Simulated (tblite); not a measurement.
# Geometry relaxation, with input and output: C2H7AlFN (part 1 of 3)

C2H7AlFN, SMILES C[CH2][Al]([NH2])[F], computed with GFN1-xTB, R-SCC (tblite 0.8.0).

The geometry comes from this level: PBE0-D4/def2-TZVP.

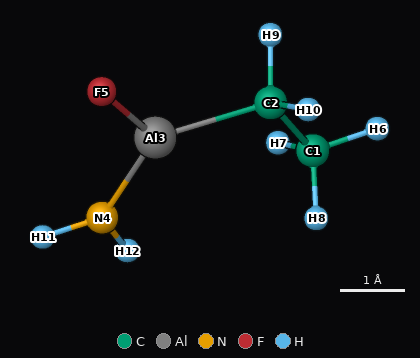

Figure 1. The structure as given in the input (ball-and-stick view, seen at a tilt; atoms are numbered from 1 in the order of the input). Sticks mark near contacts.

**Input file (script.py)**
```python
# GFN1-xTB geometry optimisation
import json
import numpy as np
from tblite.interface import Calculator
from tblite.interface import symbols_to_numbers
from scipy.optimize import minimize

symbols = list(map(str, np.loadtxt("start.xyz", skiprows=2, usecols=0, dtype=str, ndmin=1)))
numbers = np.array(symbols_to_numbers(symbols))
positions = np.loadtxt("start.xyz", skiprows=2, usecols=(1, 2, 3), ndmin=2) / 0.5291772

calc = Calculator("GFN1-xTB", numbers, positions, charge=0, uhf=0)
calc.set("verbosity", 0)
calc.set("accuracy", 0.01)
last, frames, energies, grads = [None], [], [], []

def fun(x):
    calc.update(x.reshape(-1, 3))
    last[0] = calc.singlepoint(last[0])
    return float(last[0].get('energy')), last[0].get('gradient').ravel()

def show(x):
    e, g = fun(x)
    frames.append(x.reshape(-1, 3).tolist())
    energies.append(e)
    grads.append(g.reshape(-1, 3).tolist())
    print(f"{len(energies) - 1:4d} {e:16.9f} {np.abs(g).max():12.3e} {np.linalg.norm(g):12.3e}")

print("step      energy/Eh       max grad     grad norm")
show(positions.ravel())
opt = minimize(fun, positions.ravel(), jac=True, method="BFGS", callback=show, options={"gtol": 3e-05, "maxiter": 500})
print("converged:", opt.success, "-", opt.message)
fun(opt.x)
sp = last[0]
final = opt.x.reshape(-1, 3)
print("final geometry (angstrom)")
for s, p in zip(symbols, final * 0.529177210903):
    print(f"{s:<2} {p[0]:12.6f} {p[1]:12.6f} {p[2]:12.6f}")
print(f"total energy: {sp.get('energy'):.8f} Eh")
eps = np.atleast_2d(sp.get("orbital-energies")) * 27.211386
occ = np.atleast_2d(sp.get("orbital-occupations"))
filled = occ.sum(axis=0) if eps.shape[0] == 1 else occ[0]
homo = np.nonzero(filled > 0.5)[0].max()
print(f"HOMO {eps[0, homo]:.4f} eV")
if homo + 1 < eps.shape[1]:
    print(f"LUMO {eps[0, homo + 1]:.4f} eV, gap {eps[0, homo + 1] - eps[0, homo]:.4f} eV")
mu = sp.get("dipole") * 2.541746
print(f"Dipole moment: {np.linalg.norm(mu):.4f} D, components " + " ".join(f"{c:.4f}" for c in mu))
q = sp.get("charges")
print("Charges:", " ".join(f"{s}{i + 1}={c:+.4f}" for i, (s, c) in enumerate(zip(symbols, q))))
out = {k: np.asarray(sp.get(k)).tolist() for k in ("energy", "gradient", "charges", "dipole", "orbital-energies", "orbital-occupations")}
out.update(symbols=symbols, positions=(positions * 0.529177210903).tolist(), final=final.tolist(), frames=frames, step_energies=energies, grads=grads, success=bool(opt.success))
json.dump(out, open("results.json", "w"))
```

**File start.xyz**
```
12
start geometry
C     -0.605000     0.715800     1.318200
C      0.529200     0.985200     0.328300
Al     0.722500    -0.342400    -1.082100
N     -0.319500    -1.755800    -1.223400
F      1.907100    -0.181200    -2.227700
H     -0.669000     1.490000     2.088400
H     -0.473900    -0.239600     1.833900
H     -1.577400     0.678400     0.819400
H      1.486800     1.060500     0.857600
H      0.397400     1.966300    -0.144000
H     -0.245800    -2.459600    -1.939500
H     -1.075300    -1.972600    -0.595100
```

Machine: 1 thread of Intel Xeon @ 2.50GHz (Skylake/Cascade Lake), 189 GiB of memory available, shared host.

Command:
```bash
python script.py
```

**What the program printed**
```
step      energy/Eh       max grad     grad norm
   0    -17.710430867    7.724e-03    1.590e-02
   1    -17.710639516    4.616e-03    1.153e-02
   2    -17.710939318    4.539e-03    9.210e-03
   3    -17.711109755    2.972e-03    8.774e-03
   4    -17.711203766    3.273e-03    7.498e-03
   5    -17.711302109    2.474e-03    6.900e-03
   6    -17.711399897    2.787e-03    7.523e-03
   7    -17.711496169    3.069e-03    7.323e-03
   8    -17.711561612    2.286e-03    5.457e-03
   9    -17.711599661    1.849e-03    3.908e-03
  10    -17.711624277    1.862e-03    3.556e-03
  11    -17.711644147    1.341e-03    3.376e-03
  12    -17.711660673    1.283e-03    3.020e-03
  13    -17.711676025    1.194e-03    2.910e-03
  14    -17.711692175    1.311e-03    3.146e-03
  15    -17.711709204    1.396e-03    3.295e-03
  16    -17.711726296    1.218e-03    3.227e-03
  17    -17.711745167    1.710e-03    3.381e-03
  18    -17.711769662    1.710e-03    3.950e-03
  19    -17.711799775    1.619e-03    4.298e-03
  20    -17.711826720    1.878e-03    3.736e-03
  21    -17.711844916    1.302e-03    2.892e-03
  22    -17.711858346    8.787e-04    2.648e-03
  23    -17.711870605    1.031e-03    2.895e-03
  24    -17.711885483    1.196e-03    3.187e-03
  25    -17.711904023    1.568e-03    3.249e-03
  26    -17.711922899    1.310e-03    2.926e-03
  27    -17.711936886    1.006e-03    2.381e-03
  28    -17.711945306    8.673e-04    2.063e-03
  29    -17.711952667    9.999e-04    2.075e-03
  30    -17.711962013    9.942e-04    2.368e-03
  31    -17.711973127    8.292e-04    2.636e-03
  32    -17.711984871    9.454e-04    2.579e-03
  33    -17.711995761    9.004e-04    2.336e-03
  34    -17.712006085    1.182e-03    2.354e-03
  35    -17.712018230    1.421e-03    2.737e-03
  36    -17.712034303    1.358e-03    3.130e-03
  37    -17.712052605    1.400e-03    3.124e-03
  38    -17.712069270    1.256e-03    2.878e-03
  39    -17.712085475    9.352e-04    2.671e-03
  40    -17.712101106    1.091e-03    2.706e-03
  41    -17.712112987    9.556e-04    2.811e-03
  42    -17.712127413    1.183e-03    2.770e-03
  43    -17.712146250    1.061e-03    2.506e-03
  44    -17.712159049    7.775e-04    1.930e-03
  45    -17.712165680    6.705e-04    1.582e-03
  46    -17.712170190    7.067e-04    1.589e-03
  47    -17.712176282    8.571e-04    1.877e-03
  48    -17.712186736    1.169e-03    2.668e-03
  49    -17.712205247    1.171e-03    3.363e-03
  50    -17.712237739    1.735e-03    4.733e-03
  51    -17.712285096    2.000e-03    6.405e-03
  52    -17.712328359    3.206e-03    8.245e-03
  53    -17.712389059    3.113e-03    7.007e-03
  54    -17.712482703    1.950e-03    5.738e-03
  55    -17.712557821    2.536e-03    7.034e-03
  56    -17.712608102    2.510e-03    7.165e-03
  57    -17.712687833    2.421e-03    6.347e-03
  58    -17.712800139    2.237e-03    5.100e-03
  59    -17.712857042    1.764e-03    4.967e-03
  60    -17.712893407    1.823e-03    5.100e-03
  61    -17.712950462    3.174e-03    5.872e-03
  62    -17.713040140    3.215e-03    5.665e-03
  63    -17.713141415    2.936e-03    4.927e-03
  64    -17.713173866    1.081e-03    2.850e-03
  65    -17.713187714    7.182e-04    2.127e-03
  66    -17.713193290    6.995e-04    1.833e-03
  67    -17.713202532    8.860e-04    1.980e-03
  68    -17.713217216    1.133e-03    2.161e-03
  69    -17.713231652    9.113e-04    1.779e-03
  70    -17.713234997    4.398e-04    9.712e-04
  71    -17.713236158    2.118e-04    5.119e-04
  72    -17.713236534    2.427e-04    5.240e-04
  73    -17.713237217    2.950e-04    6.095e-04
  74    -17.713238441    3.797e-04    7.873e-04
  75    -17.713240536    5.769e-04    1.081e-03
  76    -17.713243785    7.948e-04    1.487e-03
  77    -17.713247574    8.811e-04    1.773e-03
  78    -17.713251827    8.290e-04    1.745e-03
  79    -17.713257765    7.659e-04    1.437e-03
  80    -17.713262246    5.043e-04    1.285e-03
  81    -17.713265656    5.873e-04    1.340e-03
  82    -17.713268614    7.216e-04    1.387e-03
  83    -17.713272914    7.243e-04    1.396e-03
  84    -17.713278734    5.661e-04    1.356e-03
  85    -17.713284159    5.651e-04    1.213e-03
  86    -17.713287681    4.871e-04    9.369e-04
  87    -17.713289308    3.131e-04    7.341e-04
  88    -17.713290205    2.680e-04    6.081e-04
  89    -17.713291081    2.361e-04    4.867e-04
  90    -17.713291690    1.377e-04    3.564e-04
  91    -17.713291960    1.008e-04    2.749e-04
  92    -17.713292080    9.238e-05    2.486e-04
  93    -17.713292211    8.862e-05    2.572e-04
  94    -17.713292419    1.109e-04    3.181e-04
  95    -17.713292742    1.334e-04    3.848e-04
  96    -17.713293149    1.818e-04    4.248e-04
  97    -17.713293465    1.845e-04    3.975e-04
  98    -17.713293762    1.475e-04    3.812e-04
  99    -17.713294068    1.313e-04    4.224e-04
 100    -17.713294539    1.465e-04    5.142e-04
 101    -17.713295187    1.934e-04    5.500e-04
 102    -17.713295811    1.628e-04    4.797e-04
 103    -17.713296191    1.664e-04    3.645e-04
 104    -17.713296415    1.766e-04    3.510e-04
 105    -17.713296690    1.658e-04    4.145e-04
 106    -17.713297139    1.673e-04    5.059e-04
 107    -17.713297844    1.987e-04    5.812e-04
 108    -17.713298671    1.639e-04    4.981e-04
 109    -17.713299035    1.117e-04    2.828e-04
 110    -17.713299155    5.260e-05    1.297e-04
 111    -17.713299180    4.511e-05    1.179e-04
 112    -17.713299211    6.105e-05    1.339e-04
 113    -17.713299265    8.433e-05    1.707e-04
 114    -17.713299361    1.076e-04    2.229e-04
 115    -17.713299526    1.390e-04    2.830e-04
 116    -17.713299791    1.686e-04    3.357e-04
 117    -17.713300093    1.533e-04    3.101e-04
 118    -17.713300216    9.180e-05    1.923e-04
 119    -17.713300276    1.470e-05    3.921e-05
converged: True - Optimization terminated successfully.
final geometry (angstrom)
C     -0.594575     0.818783     1.401308
C      0.536967     0.980423     0.384160
Al     0.652950    -0.457208    -0.972862
N     -0.493006    -1.774548    -1.462789
F      1.811706    -0.208288    -2.151740
H     -0.620208     1.680258     2.074082
H     -0.458163    -0.080529     2.008037
H     -1.566686     0.747102     0.905265
H      1.496019     1.075988     0.908352
H      0.397602     1.914725    -0.177358
H     -0.114198    -2.437097    -2.131500
H     -0.971308    -2.314608    -0.750955
total energy: -17.71330028 Eh
HOMO -10.9378 eV
LUMO -6.7989 eV, gap 4.1389 eV
Dipole moment: 3.8166 D, components -1.3879 -1.2209 3.3391
Charges: C1=-0.0676 C2=-0.1260 Al3=+0.5080 N4=-0.5501 F5=-0.3750 H6=+0.0313 H7=+0.0302 H8=+0.0348 H9=+0.0450 H10=+0.0507 H11=+0.2166 H12=+0.2021
```

**Trajectory as extended XYZ (Å, eV, eV/Å), 39 of the 120 frames kept, from step=0 to step=119**
```
12
Properties=species:S:1:pos:R:3:forces:R:3 step=0 energy=-481.92537
C    -0.6050    0.7158    1.3182   -0.1620  -0.0760   0.1110
C     0.5292    0.9852    0.3283    0.1645   0.3216   0.1077
Al    0.7225   -0.3424   -1.0821    0.1087   0.2981   0.1506
N    -0.3195   -1.7558   -1.2234   -0.1434  -0.3972  -0.2028
F     1.9071   -0.1812   -2.2277    0.0687  -0.0263  -0.0986
H    -0.6690    1.4900    2.0884    0.1290   0.0716  -0.0756
H    -0.4739   -0.2396    1.8339    0.0744  -0.0402  -0.0230
H    -1.5774    0.6784    0.8194    0.0043   0.0166  -0.0869
H     1.4868    1.0605    0.8576    0.0290  -0.0324   0.1402
H     0.3974    1.9663   -0.1440   -0.1162   0.0865   0.0070
H    -0.2458   -2.4596   -1.9395   -0.0751  -0.1258  -0.0317
H    -1.0753   -1.9726   -0.5951   -0.0818  -0.0963   0.0022
12
Properties=species:S:1:pos:R:3:forces:R:3 step=3 energy=-481.94385
C    -0.6105    0.7135    1.3221    0.1257   0.0727  -0.0739
C     0.5352    1.0041    0.3387   -0.0850  -0.0156   0.0818
Al    0.7262   -0.3286   -1.0737   -0.0886  -0.1520  -0.0411
N    -0.3252   -1.7720   -1.2319    0.0823   0.1218   0.0201
F     1.9112   -0.1831   -2.2339   -0.0309  -0.0165   0.0187
H    -0.6605    1.4952    2.0838    0.0168   0.0256   0.0050
H    -0.4685   -0.2432    1.8325    0.0345  -0.0023  -0.0228
H    -1.5777    0.6795    0.8128    0.0235   0.0077  -0.0331
H     1.4907    1.0597    0.8697    0.0367   0.0696   0.1383
H     0.3889    1.9757   -0.1432   -0.0473   0.1409   0.0605
H    -0.2517   -2.4748   -1.9468   -0.0739  -0.1528  -0.0573
H    -1.0812   -1.9810   -0.5963    0.0063  -0.0990  -0.0962
12
Properties=species:S:1:pos:R:3:forces:R:3 step=6 energy=-481.95174
C    -0.6061    0.7171    1.3206   -0.0218   0.0072   0.0325
C     0.5365    1.0162    0.3483    0.1115  -0.0214  -0.1433
Al    0.7218   -0.3314   -1.0715   -0.0247  -0.0413  -0.0103
N    -0.3238   -1.7789   -1.2396   -0.0234  -0.1162  -0.0796
F     1.9099   -0.1861   -2.2352   -0.0777  -0.0194   0.0672
H    -0.6540    1.5004    2.0815   -0.0361  -0.0136   0.0268
H    -0.4618   -0.2436    1.8285    0.0127   0.0790  -0.0420
H    -1.5736    0.6812    0.8065    0.0839   0.0189   0.0237
H     1.4933    1.0666    0.8889   -0.1068   0.0972   0.0022
H     0.3800    1.9922   -0.1347    0.0398  -0.0259   0.1373
H    -0.2624   -2.4938   -1.9523   -0.0114   0.0651   0.0713
H    -1.0828   -1.9950   -0.6071    0.0540  -0.0296  -0.0857
12
Properties=species:S:1:pos:R:3:forces:R:3 step=9 energy=-481.95718
C    -0.6010    0.7221    1.3196    0.0064   0.0041  -0.0034
C     0.5426    1.0199    0.3451   -0.0099  -0.0104   0.0015
Al    0.7148   -0.3396   -1.0713   -0.0040   0.0572   0.0563
N    -0.3227   -1.7877   -1.2489   -0.0293  -0.0459  -0.0099
F     1.9018   -0.1900   -2.2298   -0.0275  -0.0163   0.0152
H    -0.6531    1.5028    2.0827   -0.0139  -0.0054   0.0101
H    -0.4560   -0.2379    1.8229    0.0184   0.0039   0.0143
H    -1.5645    0.6842    0.8038   -0.0039   0.0224  -0.0061
H     1.4873    1.0807    0.9026   -0.0162   0.0476  -0.0486
H     0.3782    2.0029   -0.1173    0.0629  -0.0182   0.0242
H    -0.2698   -2.5047   -1.9540    0.0649  -0.0270  -0.0951
H    -1.0805   -2.0079   -0.6213   -0.0479  -0.0119   0.0414
12
Properties=species:S:1:pos:R:3:forces:R:3 step=13 energy=-481.95926
C    -0.5993    0.7243    1.3197   -0.0253  -0.0008   0.0271
C     0.5429    1.0214    0.3461    0.0098   0.0348   0.0205
Al    0.7096   -0.3393   -1.0653   -0.0442  -0.0614  -0.0071
N    -0.3255   -1.7961   -1.2534    0.0024   0.0028  -0.0004
F     1.8951   -0.1935   -2.2257   -0.0199  -0.0072   0.0151
H    -0.6543    1.5032    2.0843   -0.0028   0.0058   0.0082
H    -0.4515   -0.2354    1.8228   -0.0032  -0.0008   0.0086
H    -1.5619    0.6882    0.8020   -0.0076   0.0027   0.0046
H     1.4856    1.0913    0.9020    0.0471  -0.0139  -0.0048
H     0.3851    2.0063   -0.1098    0.0043   0.0214  -0.0441
H    -0.2641   -2.5101   -1.9651    0.0240   0.0524   0.0212
H    -1.0845   -2.0153   -0.6236    0.0154  -0.0357  -0.0490
12
Properties=species:S:1:pos:R:3:forces:R:3 step=16 energy=-481.96062
C    -0.5998    0.7266    1.3223    0.0095   0.0198   0.0081
C     0.5432    1.0264    0.3502    0.0601   0.0094  -0.0574
Al    0.6997   -0.3458   -1.0603    0.0259   0.0626   0.0286
N    -0.3273   -1.8015   -1.2564   -0.0060  -0.0113  -0.0043
F     1.8868   -0.1975   -2.2204   -0.0235  -0.0099   0.0166
H    -0.6558    1.5044    2.0871   -0.0120   0.0172   0.0286
H    -0.4484   -0.2339    1.8243   -0.0237   0.0173  -0.0046
H    -1.5613    0.6918    0.8012    0.0095  -0.0105   0.0259
H     1.4909    1.0978    0.9005   -0.0082  -0.0418  -0.0005
H     0.3916    2.0118   -0.1102   -0.0288  -0.0251  -0.0194
H    -0.2554   -2.5086   -1.9732    0.0088   0.0318   0.0193
H    -1.0870   -2.0265   -0.6311   -0.0116  -0.0595  -0.0409
12
Properties=species:S:1:pos:R:3:forces:R:3 step=19 energy=-481.96263
C    -0.5981    0.7334    1.3267    0.0743   0.0421  -0.0440
C     0.5491    1.0335    0.3503   -0.0833  -0.0504   0.0467
Al    0.6879   -0.3482   -1.0495    0.0266   0.0564   0.0222
N    -0.3299   -1.8071   -1.2590    0.0086   0.0569   0.0409
F     1.8717   -0.2046   -2.2103    0.0176  -0.0011  -0.0203
H    -0.6601    1.5084    2.0952    0.0153   0.0058  -0.0113
H    -0.4480   -0.2291    1.8264   -0.0073   0.0360  -0.0116
H    -1.5597    0.6955    0.8044    0.0311   0.0045   0.0234
H     1.4991    1.1001    0.8968   -0.0238  -0.0245   0.0055
H     0.3975    2.0159   -0.1161   -0.0253  -0.0228   0.0038
H    -0.2396   -2.5009   -1.9833    0.0196  -0.0410  -0.0579
H    -1.0928   -2.0521   -0.6478   -0.0533  -0.0619   0.0026
12
Properties=species:S:1:pos:R:3:forces:R:3 step=22 energy=-481.96422
C    -0.5932    0.7415    1.3287   -0.0370  -0.0085   0.0330
C     0.5498    1.0374    0.3530   -0.0202  -0.0045   0.0176
Al    0.6810   -0.3456   -1.0394   -0.0074  -0.0452  -0.0324
N    -0.3323   -1.8103   -1.2595   -0.0165  -0.0191  -0.0008
F     1.8614   -0.2104   -2.2043    0.0298   0.0089  -0.0244
H    -0.6611    1.5128    2.1004    0.0414   0.0239  -0.0235
H    -0.4478   -0.2219    1.8268    0.0223   0.0155   0.0102
H    -1.5552    0.6992    0.8087    0.0074   0.0278  -0.0037
H     1.5028    1.0995    0.8954   -0.0331  -0.0024   0.0021
H     0.3988    2.0171   -0.1197   -0.0100  -0.0220   0.0231
H    -0.2263   -2.4961   -1.9934    0.0226   0.0433   0.0149
H    -1.1008   -2.0783   -0.6627    0.0006  -0.0177  -0.0161
```

Timing: the tblite run behind this (12 atoms in its input) took 4.2 s of wall time on one thread of Intel Xeon at 2.5 GHz (Skylake/Cascade Lake). The machine was shared with other jobs.
